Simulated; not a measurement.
C₂H₁₀O₂Si₂: several calculations on one system

Part 1: Relaxation

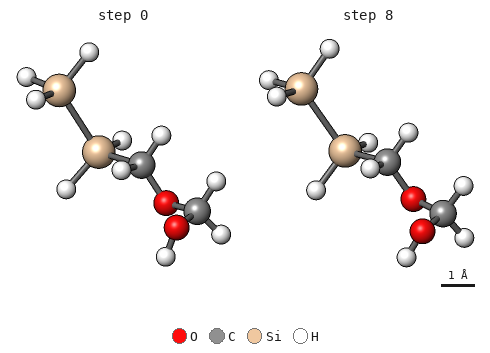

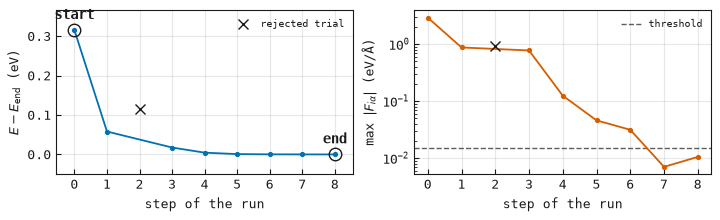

First and last geometry of a relaxation of C₂H₁₀O₂Si₂, with the history of the run. The picture is a ball-and-stick view, seen from a free direction.

The run was meant to prepare an end point of a later path (torsion) calculation, from a guessed geometry; whether the relaxed structure still is that end point isn't judged here.

Theory: RKS B3LYP/def2-SVP. (no spin polarisation; force threshold 0.015 eV/Å; at most 40 steps)

### Did the run converge, and what did it change?

It converged. After 7 accepted moves (8 points after the start) the energy has fallen by 0.316 eV. The largest force component goes from 2.9 to 0.01 eV/Å. The line search rejected the trial step at point 2 of the run, counted from 0. An H atom moves most after the best rigid fit: 0.27 Å. By element the largest moves are H 0.27 Å, C 0.20 Å, O 0.14 Å, Si 0.11 Å. Among the contacts that change: C–H 1.175 → 1.106 Å, C–H 1.068 → 1.106 Å, H–Si 1.457 → 1.494 Å, C–O 1.388 → 1.422 Å. Among the angles between lasting bonds that change: O–C–Si 116.5° → 108.6°, Si–C–H 104.4° → 109.9°, O–C–H 110.9° → 105.7°.

Part 2: Relaxation

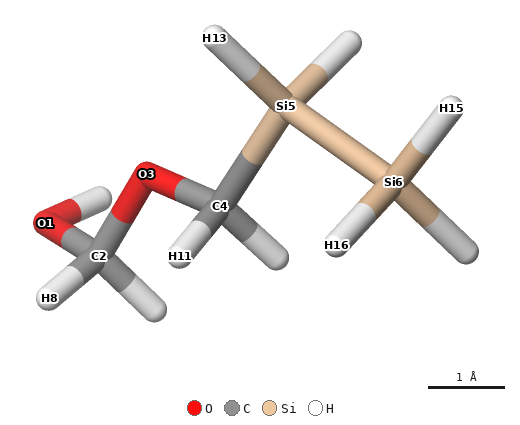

Starting structure of C2H10O2Si2. The picture is a stick view, seen from a free direction.

The run was meant to prepare an end point of a later path (torsion) calculation, from a guessed geometry; whether the relaxed structure still is that end point isn't judged here.

Level of theory: RKS B3LYP/def2-SVP.

Input
```yaml
crystal:
  periodic: [false, false, false]
  atoms:
    - { symbol: O, position_ang: [0.1735, -2.9816, -1.0549] }
    - { symbol: C, position_ang: [1.3034, -2.2159, -0.7964] }
    - { symbol: O, position_ang: [1.0632, -0.8273, -1.0295] }
    - { symbol: C, position_ang: [2.23207, -0.08529, -1.12451] }
    - { symbol: Si, position_ang: [2.03203, 1.76159, -1.38012] }
    - { symbol: Si, position_ang: [4.13828, 2.74893, -1.31185] }
    - { symbol: H, position_ang: [0.0488, -2.8881, -2.0279] }
    - { symbol: H, position_ang: [1.6651, -2.3852, 0.228] }
    - { symbol: H, position_ang: [2.1023, -2.5427, -1.4251] }
    - { symbol: H, position_ang: [2.95874, -0.47688, -1.84277] }
    - { symbol: H, position_ang: [2.78422, -0.17881, -0.0911] }
    - { symbol: H, position_ang: [1.4436, 1.98951, -2.75839] }
    - { symbol: H, position_ang: [1.16498, 2.43027, -0.32702] }
    - { symbol: H, position_ang: [5.05646, 2.13178, -2.31627] }
    - { symbol: H, position_ang: [4.06939, 4.18206, -1.56719] }
    - { symbol: H, position_ang: [4.76327, 2.5526, 0.00592] }
basis:
  gaussian: { orbitals: def2-SVP }
hamiltonian:
  xc: b3lyp
relax:
  f_tol: 0.015
  max_steps: 40
```

Command:
```bash
dft run input.yaml --threads 2 --pin off --max-ram 3072MiB --backend cpu --events-out ev --progress --plain --runs-dir out
```

> Where does the relaxation end?

After 9 geometry steps the energy has fallen by 0.295 eV. The largest force component goes from 2.7 to 0.003 eV/Å. H7 moves most after the best rigid fit: 0.38 Å. Largest moves by element: H 0.38 Å, C 0.23 Å, O 0.20 Å, Si 0.12 Å. Near-neighbour distances that change, for instance: C4–H11 1.175 → 1.111 Å, C2–H9 1.068 → 1.117 Å, Si6–H15 1.457 → 1.493 Å, C4–Si5 1.875 → 1.909 Å. Bond angles that change, for instance: O3–C4–Si5 116.5° → 108.7°, Si5–C4–H11 104.4° → 109.5°, O3–C4–H11 107.0° → 111.4°.

The structure at the end:

```xyz
16

O     0.0349   -2.8344   -1.0323
C     1.2697   -2.2474   -0.8537
O     1.1786   -0.8614   -1.0984
C     2.4122   -0.1789   -1.0236
Si    2.1120    1.6695   -1.3957
Si    4.1428    2.8717   -1.3211
H    -0.2462   -2.6622   -1.9423
H     1.5713   -2.4412    0.1952
H     2.0530   -2.6771   -1.5237
H     3.1500   -0.5924   -1.7458
H     2.8746   -0.2841   -0.0184
H     1.5046    1.8048   -2.7529
H     1.1622    2.2300   -0.3904
H     5.1043    2.3471   -2.3381
H     3.8972    4.3172   -1.6042
H     4.7782    2.7539    0.0264
```

After the run, drawn alike:

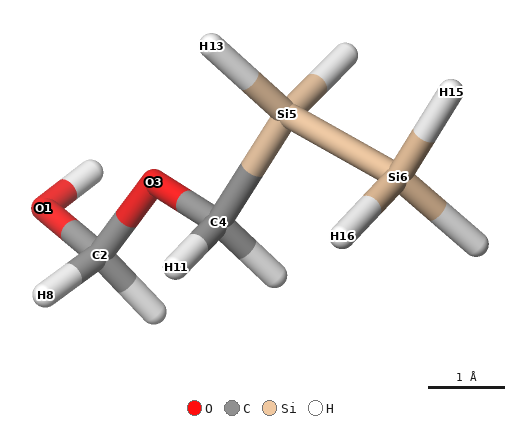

Part 3: Path

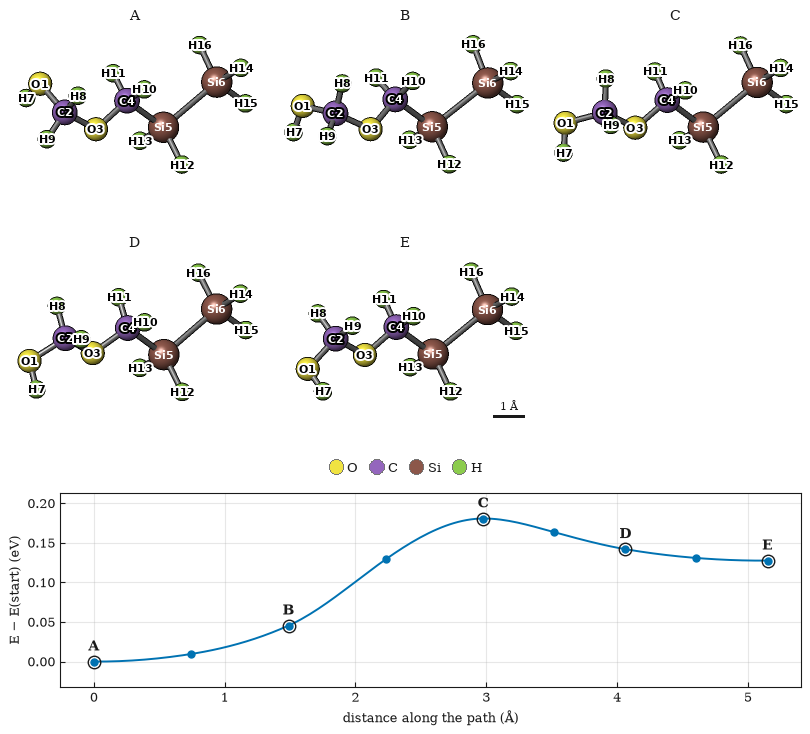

A search for the minimum-energy path of C$_{2}$H$_{10}$O$_{2}$Si$_{2}$ by the nudged elastic band. Images are numbered from 0 (start) to 8 (end). Frames A to E are images 0, 2, 4, 6, 8. The picture is a ball-and-stick view, seen at a tilt.

Theory: RKS B3LYP/def2-SVP. Run with 7 movable images; climbing image; force threshold 0.05 eV/Å; iteration limit 60; starting path through a guess of the saddle point.

What happens along the path, and what is the barrier?

Answer. Forward barrier 0.181 eV, backward barrier 0.053 eV, with image 4 at the top; the reaction energy is +0.128 eV. The motion is a rotation about the C2–O3 bond by about 115°. No bond forms or breaks between the ends. Bond angles that change up to the highest image, for instance: O3–C2–H9 105.0° → 108.5°, O1–C2–O3 113.6° → 111.1°. The band is converged.

The run took 2.6 min on 2 threads of Intel(R) Xeon(R) 6975P-C (Granite Rapids), with other jobs on the host, peak memory 0.4 GiB.
